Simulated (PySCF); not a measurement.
# TMS (C4H12Si): NMR shifts in solvents, part 2 of 2

PySCF 2.14.0. Atoms count from 0.

**8. NMR shieldings: mPW1PW91/pcSseg-1 in acetonitrile**

Job settings and geometry (Å):

```
{"job": {"kind": "nmr", "xc": "mPW1PW91", "basis": "pcSseg-1", "solvent": "acetonitrile", "pop": false}, "charge": 0, "multiplicity": 1}
C     -0.406572    -1.213421    -1.419378
Si    -0.001168    -0.000673    -0.001754
C      0.008130     1.785545    -0.675355
C     -1.319794    -0.154927     1.370252
C      1.716091    -0.415535     0.721562
H     -1.379676    -1.003559    -1.853159
H     -0.418731    -2.241638    -1.070248
H      0.327027    -1.147965    -2.217335
H      0.242457     2.501867     0.106393
H     -0.958122     2.057909    -1.089187
H      0.746490     1.907664    -1.462097
H     -2.312057     0.075313     0.994143
H     -1.350945    -1.160472     1.779082
H     -1.116988     0.525824     2.191677
H      1.746276    -1.426357     1.117085
H      2.493128    -0.336762    -0.032799
H      1.977455     0.259220     1.531210
```

With the program's defaults for keys left out, this is: GIAO mPW1PW91/pcSseg-1 NMR shielding, non-relativistic, IEF-PCM acetonitrile.

Standard output:

```text
coarse grid: 13408 points
cycle   1  E = -449.0209996313  dE =  5.282e-03  |g| = 5.739e-01  |ddm| = 3.421e+00
cycle   2  E = -449.0117092523  dE =  9.290e-03  |g| = 6.028e-01  |ddm| = 8.957e-01
cycle   3  E = -449.1057477768  dE = -9.404e-02  |g| = 7.279e-03  |ddm| = 4.723e-01
cycle   4  E = -449.1057637141  dE = -1.594e-05  |g| = 3.358e-03  |ddm| = 1.696e-02
cycle   5  E = -449.1057665895  dE = -2.875e-06  |g| = 3.528e-04  |ddm| = 4.615e-03
final grid: 121224 points
cycle   6  E = -449.1353047787  dE = -2.773e-05  |g| = 5.969e-03  |ddm| = 1.897e-02
cycle   7  E = -449.1353035315  dE =  1.247e-06  |g| = 6.450e-03  |ddm| = 9.641e-03
cycle   8  E = -449.1353140069  dE = -1.048e-05  |g| = 1.314e-04  |ddm| = 4.743e-03
cycle   9  E = -449.1353140087  dE = -1.787e-09  |g| = 5.090e-05  |ddm| = 1.466e-04
cycle  10  E = -449.1353140091  dE = -4.322e-10  |g| = 1.048e-05  |ddm| = 7.068e-05
converged SCF energy = -449.1353140091

GIAO shielding tensors (ppm)
atom      isotropic    diamagn.    paramagn.     s11        s22        s33       span
  0 C      187.016     255.127     -68.111    183.958    184.036    193.054      9.096
  1 Si     347.673     880.799    -533.126    347.355    347.651    348.014      0.659
  2 C      186.983     255.140     -68.157    183.898    184.003    193.048      9.149
  3 C      186.985     255.126     -68.141    183.922    183.969    193.064      9.142
  4 C      186.987     255.134     -68.148    183.891    184.005    193.065      9.174
  5 H       31.737      31.750      -0.012     27.448     29.142     38.621     11.173
  6 H       31.735      31.746      -0.011     27.443     29.135     38.627     11.183
  7 H       31.737      31.754      -0.016     27.451     29.144     38.617     11.166
  8 H       31.742      31.770      -0.029     27.456     29.150     38.620     11.165
  9 H       31.739      31.761      -0.021     27.457     29.140     38.622     11.165
 10 H       31.743      31.767      -0.024     27.458     29.147     38.624     11.166
 11 H       31.742      31.759      -0.018     27.454     29.139     38.632     11.178
 12 H       31.739      31.757      -0.019     27.452     29.137     38.626     11.174
 13 H       31.739      31.768      -0.028     27.458     29.151     38.609     11.151
 14 H       31.741      31.764      -0.024     27.458     29.139     38.625     11.166
 15 H       31.742      31.764      -0.023     27.454     29.143     38.628     11.173
 16 H       31.743      31.774      -0.031     27.459     29.152     38.618     11.159
```

It took 11 s on 1 thread, shared host.

Key values: δ C0 0.0, Si1 0.0, H5 0.00 ppm (means over like atoms).

**9. Nuclear shieldings: WP04/pcSseg-1 in acetonitrile**

Same as in step 8 but for these lines:

```diff
@@ -1,2 +1,2 @@
-{"job": {"kind": "nmr", "xc": "mPW1PW91", "basis": "pcSseg-1", "solvent": "acetonitrile", "pop": false}, "charge": 0, "multiplicity": 1}
+{"job": {"kind": "nmr", "xc": "WP04", "basis": "pcSseg-1", "solvent": "acetonitrile", "pop": false}, "charge": 0, "multiplicity": 1}
 C     -0.406572    -1.213421    -1.419378
```

With the program's defaults for keys left out, this is: GIAO WP04/pcSseg-1 NMR shielding, non-relativistic, IEF-PCM acetonitrile.

Standard output:

```text
coarse grid: 13408 points
cycle   1  E = -456.5954968271  dE = -3.736e-02  |g| = 8.994e-01  |ddm| = 3.574e+00
cycle   2  E = -456.5062844414  dE =  8.921e-02  |g| = 1.037e+00  |ddm| = 1.462e+00
cycle   3  E = -456.7983820980  dE = -2.921e-01  |g| = 3.513e-02  |ddm| = 8.541e-01
cycle   4  E = -456.7985487579  dE = -1.667e-04  |g| = 4.950e-03  |ddm| = 2.413e-02
cycle   5  E = -456.7985522381  dE = -3.480e-06  |g| = 1.434e-03  |ddm| = 5.245e-03
final grid: 121224 points
cycle   6  E = -456.8406962880  dE = -4.761e-05  |g| = 9.547e-03  |ddm| = 2.655e-02
cycle   7  E = -456.8406870050  dE =  9.283e-06  |g| = 1.128e-02  |ddm| = 1.725e-02
cycle   8  E = -456.8407197795  dE = -3.277e-05  |g| = 5.554e-04  |ddm| = 8.880e-03
cycle   9  E = -456.8407198306  dE = -5.108e-08  |g| = 1.149e-04  |ddm| = 6.527e-04
cycle  10  E = -456.8407198339  dE = -3.285e-09  |g| = 2.458e-05  |ddm| = 1.714e-04
cycle  11  E = -456.8407198341  dE = -1.641e-10  |g| = 5.501e-06  |ddm| = 2.973e-05
converged SCF energy = -456.8407198341

GIAO shielding tensors (ppm)
atom      isotropic    diamagn.    paramagn.     s11        s22        s33       span
  0 C      175.947     255.845     -79.898    173.041    173.115    181.686      8.645
  1 Si     334.207     883.754    -549.547    333.908    334.186    334.528      0.621
  2 C      175.926     255.862     -79.936    173.000    173.094    181.686      8.686
  3 C      175.926     255.847     -79.921    173.020    173.057    181.702      8.682
  4 C      175.930     255.854     -79.924    172.991    173.098    181.701      8.711
  5 H       31.974      32.356      -0.382     28.071     29.591     38.259     10.188
  6 H       31.972      32.353      -0.382     28.067     29.585     38.263     10.196
  7 H       31.974      32.362      -0.388     28.074     29.594     38.255     10.181
  8 H       31.979      32.381      -0.402     28.078     29.599     38.259     10.180
  9 H       31.977      32.368      -0.392     28.079     29.590     38.260     10.181
 10 H       31.979      32.375      -0.396     28.080     29.596     38.261     10.181
 11 H       31.979      32.367      -0.388     28.077     29.590     38.269     10.191
 12 H       31.976      32.366      -0.390     28.075     29.588     38.264     10.189
 13 H       31.976      32.378      -0.402     28.080     29.601     38.248     10.169
 14 H       31.978      32.373      -0.395     28.081     29.589     38.263     10.182
 15 H       31.979      32.372      -0.394     28.077     29.593     38.265     10.188
 16 H       31.980      32.384      -0.404     28.081     29.602     38.256     10.175
```

Wall time 12 s (1 thread, shared host).

In short: δ C0 0.0, Si1 0.0, H5 0.00 ppm (means over like atoms).

**10. Nuclear shieldings: B97-2/pcSseg-1 in acetonitrile**

Same as in step 9 but for these lines:

```diff
@@ -1,2 +1,2 @@
-{"job": {"kind": "nmr", "xc": "WP04", "basis": "pcSseg-1", "solvent": "acetonitrile", "pop": false}, "charge": 0, "multiplicity": 1}
+{"job": {"kind": "nmr", "xc": "B97-2", "basis": "pcSseg-1", "solvent": "acetonitrile", "pop": false}, "charge": 0, "multiplicity": 1}
 C     -0.406572    -1.213421    -1.419378
```

Level: GIAO B97-2/pcSseg-1 NMR shielding, non-relativistic, IEF-PCM acetonitrile.

Standard output:

```text
coarse grid: 13408 points
cycle   1  E = -449.0052901038  dE = -1.825e-02  |g| = 5.790e-01  |ddm| = 3.435e+00
cycle   2  E = -448.9904188231  dE =  1.487e-02  |g| = 6.253e-01  |ddm| = 9.408e-01
cycle   3  E = -449.0932842988  dE = -1.029e-01  |g| = 7.302e-03  |ddm| = 5.024e-01
cycle   4  E = -449.0932972804  dE = -1.298e-05  |g| = 4.793e-03  |ddm| = 1.928e-02
cycle   5  E = -449.0933041191  dE = -6.839e-06  |g| = 4.583e-04  |ddm| = 6.600e-03
final grid: 121224 points
cycle   6  E = -449.1146309513  dE = -4.432e-05  |g| = 3.187e-03  |ddm| = 2.075e-02
cycle   7  E = -449.1146313440  dE = -3.927e-07  |g| = 1.720e-03  |ddm| = 3.460e-03
cycle   8  E = -449.1146317992  dE = -4.552e-07  |g| = 4.846e-04  |ddm| = 1.657e-03
cycle   9  E = -449.1146318613  dE = -6.207e-08  |g| = 6.703e-05  |ddm| = 4.748e-04
cycle  10  E = -449.1146318621  dE = -8.364e-10  |g| = 1.881e-05  |ddm| = 6.603e-05
converged SCF energy = -449.1146318621

GIAO shielding tensors (ppm)
atom      isotropic    diamagn.    paramagn.     s11        s22        s33       span
  0 C      187.120     254.890     -67.771    184.141    184.219    192.999      8.857
  1 Si     354.211     880.966    -526.755    353.902    354.188    354.543      0.641
  2 C      187.088     254.903     -67.815    184.083    184.186    192.994      8.910
  3 C      187.089     254.889     -67.800    184.106    184.152    193.010      8.904
  4 C      187.091     254.897     -67.806    184.076    184.187    193.010      8.935
  5 H       31.795      31.828      -0.033     27.559     29.226     38.601     11.042
  6 H       31.793      31.825      -0.032     27.554     29.219     38.606     11.052
  7 H       31.795      31.832      -0.037     27.561     29.228     38.596     11.035
  8 H       31.800      31.849      -0.049     27.566     29.234     38.600     11.033
  9 H       31.797      31.839      -0.042     27.567     29.224     38.601     11.034
 10 H       31.801      31.845      -0.044     27.569     29.231     38.603     11.034
 11 H       31.800      31.838      -0.038     27.565     29.223     38.611     11.046
 12 H       31.796      31.836      -0.039     27.563     29.221     38.605     11.042
 13 H       31.797      31.847      -0.049     27.568     29.235     38.588     11.020
 14 H       31.799      31.843      -0.044     27.569     29.223     38.604     11.035
 15 H       31.800      31.843      -0.043     27.565     29.227     38.607     11.042
 16 H       31.801      31.852      -0.051     27.570     29.236     38.597     11.027
```

Run time: 11 s. Hardware: 1 thread, shared host.

In short: δ C0 0.0, Si1 0.0, H5 0.00 ppm (means over like atoms).

**11. Nuclear shieldings: BHandHLYP/pcSseg-1 in acetonitrile**

Same as in step 10 but for these lines:

```diff
@@ -1,2 +1,2 @@
-{"job": {"kind": "nmr", "xc": "B97-2", "basis": "pcSseg-1", "solvent": "acetonitrile", "pop": false}, "charge": 0, "multiplicity": 1}
+{"job": {"kind": "nmr", "xc": "BHandHLYP", "basis": "pcSseg-1", "solvent": "acetonitrile", "pop": false}, "charge": 0, "multiplicity": 1}
 C     -0.406572    -1.213421    -1.419378
```

With the program's defaults for keys left out, this is: GIAO BHandHLYP/pcSseg-1 NMR shielding, non-relativistic, IEF-PCM acetonitrile.

Standard output:

```text
coarse grid: 13408 points
cycle   1  E = -448.9716348455  dE =  9.611e-02  |g| = 4.294e-01  |ddm| = 3.353e+00
cycle   2  E = -448.9965111127  dE = -2.488e-02  |g| = 3.108e-01  |ddm| = 5.386e-01
cycle   3  E = -449.0204848334  dE = -2.397e-02  |g| = 2.246e-02  |ddm| = 2.359e-01
cycle   4  E = -449.0206515063  dE = -1.667e-04  |g| = 2.226e-03  |ddm| = 3.169e-02
cycle   5  E = -449.0206524223  dE = -9.161e-07  |g| = 6.263e-04  |ddm| = 3.228e-03
final grid: 121224 points
cycle   6  E = -449.0452566273  dE = -1.429e-05  |g| = 3.523e-03  |ddm| = 1.084e-02
cycle   7  E = -449.0452578451  dE = -1.218e-06  |g| = 2.788e-03  |ddm| = 5.182e-03
cycle   8  E = -449.0452597924  dE = -1.947e-06  |g| = 1.073e-04  |ddm| = 2.108e-03
cycle   9  E = -449.0452597946  dE = -2.272e-09  |g| = 4.261e-05  |ddm| = 1.418e-04
cycle  10  E = -449.0452597950  dE = -3.773e-10  |g| = 4.529e-06  |ddm| = 5.648e-05
converged SCF energy = -449.0452597950

GIAO shielding tensors (ppm)
atom      isotropic    diamagn.    paramagn.     s11        s22        s33       span
  0 C      187.516     254.422     -66.906    184.593    184.673    193.281      8.687
  1 Si     356.131     879.174    -523.043    355.823    356.104    356.468      0.645
  2 C      187.483     254.437     -66.954    184.534    184.637    193.277      8.743
  3 C      187.484     254.422     -66.938    184.557    184.603    193.293      8.736
  4 C      187.484     254.431     -66.946    184.525    184.637    193.292      8.767
  5 H       31.872      31.838       0.034     27.561     29.258     38.798     11.238
  6 H       31.870      31.835       0.035     27.556     29.251     38.803     11.247
  7 H       31.873      31.843       0.030     27.563     29.261     38.794     11.230
  8 H       31.877      31.860       0.017     27.569     29.266     38.797     11.228
  9 H       31.875      31.850       0.025     27.569     29.256     38.799     11.230
 10 H       31.878      31.856       0.022     27.571     29.263     38.800     11.230
 11 H       31.877      31.848       0.029     27.567     29.256     38.809     11.242
 12 H       31.874      31.846       0.028     27.565     29.253     38.802     11.238
 13 H       31.875      31.858       0.017     27.571     29.268     38.786     11.215
 14 H       31.876      31.854       0.022     27.571     29.255     38.801     11.230
 15 H       31.877      31.853       0.024     27.567     29.260     38.804     11.237
 16 H       31.878      31.863       0.015     27.572     29.269     38.794     11.222
```

Wall time 11 s (1 thread, shared host).

This run: δ C0 0.0, Si1 0.0, H5 0.00 ppm (means over like atoms).

**12. Nuclear shieldings: CAM-B3LYP/pcSseg-1 in acetonitrile**

Same as in step 11 but for these lines:

```diff
@@ -1,2 +1,2 @@
-{"job": {"kind": "nmr", "xc": "BHandHLYP", "basis": "pcSseg-1", "solvent": "acetonitrile", "pop": false}, "charge": 0, "multiplicity": 1}
+{"job": {"kind": "nmr", "xc": "CAM-B3LYP", "basis": "pcSseg-1", "solvent": "acetonitrile", "pop": false}, "charge": 0, "multiplicity": 1}
 C     -0.406572    -1.213421    -1.419378
```

Method: GIAO CAM-B3LYP/pcSseg-1 NMR shielding, non-relativistic, IEF-PCM acetonitrile.

Standard output:

```text
coarse grid: 13408 points
cycle   1  E = -448.9695307980  dE =  1.044e-01  |g| = 4.635e-01  |ddm| = 3.368e+00
cycle   2  E = -448.9887766024  dE = -1.925e-02  |g| = 3.806e-01  |ddm| = 5.775e-01
cycle   3  E = -449.0238509947  dE = -3.507e-02  |g| = 1.438e-02  |ddm| = 2.644e-01
cycle   4  E = -449.0239367195  dE = -8.572e-05  |g| = 1.579e-03  |ddm| = 3.077e-02
cycle   5  E = -449.0239373470  dE = -6.275e-07  |g| = 7.311e-04  |ddm| = 3.473e-03
final grid: 121224 points
cycle   6  E = -449.0621272298  dE = -2.334e-05  |g| = 4.494e-03  |ddm| = 1.242e-02
cycle   7  E = -449.0621287111  dE = -1.481e-06  |g| = 3.810e-03  |ddm| = 6.293e-03
cycle   8  E = -449.0621322429  dE = -3.532e-06  |g| = 1.673e-04  |ddm| = 2.687e-03
cycle   9  E = -449.0621322473  dE = -4.399e-09  |g| = 6.091e-05  |ddm| = 1.939e-04
cycle  10  E = -449.0621322480  dE = -7.058e-10  |g| = 4.984e-06  |ddm| = 7.615e-05
converged SCF energy = -449.0621322480

GIAO shielding tensors (ppm)
atom      isotropic    diamagn.    paramagn.     s11        s22        s33       span
  0 C      186.028     253.879     -67.851    182.772    182.854    192.457      9.685
  1 Si     340.642     880.073    -539.431    340.327    340.619    340.981      0.654
  2 C      185.993     253.893     -67.900    182.708    182.818    192.452      9.744
  3 C      185.995     253.878     -67.882    182.734    182.783    192.469      9.735
  4 C      185.995     253.887     -67.892    182.701    182.817    192.468      9.768
  5 H       31.754      31.662       0.092     27.527     29.190     38.544     11.017
  6 H       31.751      31.658       0.093     27.522     29.183     38.549     11.027
  7 H       31.754      31.666       0.087     27.529     29.192     38.539     11.010
  8 H       31.758      31.684       0.075     27.535     29.198     38.543     11.008
  9 H       31.756      31.674       0.082     27.535     29.188     38.544     11.009
 10 H       31.759      31.679       0.080     27.537     29.195     38.546     11.009
 11 H       31.758      31.672       0.086     27.533     29.187     38.554     11.021
 12 H       31.755      31.669       0.085     27.531     29.185     38.548     11.017
 13 H       31.756      31.681       0.075     27.537     29.200     38.531     10.995
 14 H       31.757      31.677       0.080     27.537     29.187     38.547     11.009
 15 H       31.758      31.677       0.081     27.533     29.191     38.550     11.017
 16 H       31.759      31.687       0.073     27.538     29.200     38.540     11.002
```

It took 15 s on 1 thread, shared host.

Key values: δ C0 0.0, Si1 0.0, H5 0.00 ppm (means over like atoms).

**13. Comparing the runs: NMR shifts**

Isotropic shieldings (ppm), means over like atoms, with basis size and wall time:

```
                               run     C0     H5    Si1  functions  time
     BP86/pcSseg-1 in acetonitrile  183.2  31.68  329.6        152  11 s
     OPBE/pcSseg-1 in acetonitrile  188.4  31.64  356.3        152  10 s
      KT2/pcSseg-1 in acetonitrile  186.5  31.60  357.2        152  10 s
      KT3/pcSseg-1 in acetonitrile  185.5  31.74  361.4        152  10 s
    B97-D/pcSseg-1 in acetonitrile  182.6  31.83  342.9        152  10 s
    B3LYP/pcSseg-1 in acetonitrile  182.8  31.81  334.2        152  11 s
 mPW1PW91/pcSseg-1 in acetonitrile  187.0  31.74  347.7        152  11 s
     WP04/pcSseg-1 in acetonitrile  175.9  31.98  334.2        152  12 s
    B97-2/pcSseg-1 in acetonitrile  187.1  31.80  354.2        152  11 s
BHandHLYP/pcSseg-1 in acetonitrile  187.5  31.88  356.1        152  11 s
CAM-B3LYP/pcSseg-1 in acetonitrile  186.0  31.76  340.6        152  15 s
```

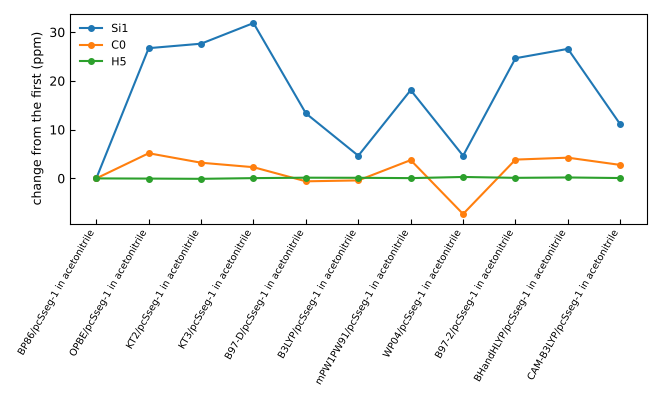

How the tabulated atoms move from run to run.

**14. Results**

This closing draws on all 2 parts.

| quantity | value |
| --- | --- |
| shieldings of C, H, Si (BP86/pcSseg-1, acetonitrile, a mean where the table joins atoms) | C0 183.2, H5 31.7, Si1 329.6 ppm |
| range of the shielding of Si1 | 329.6 to 361.4 ppm |

**Reading.** In ppm, Si1 moves most: its shielding spreads over 31.9 ppm, from 329.6 (BP86/pcSseg-1 in acetonitrile) to 361.4 (KT3/pcSseg-1 in acetonitrile).
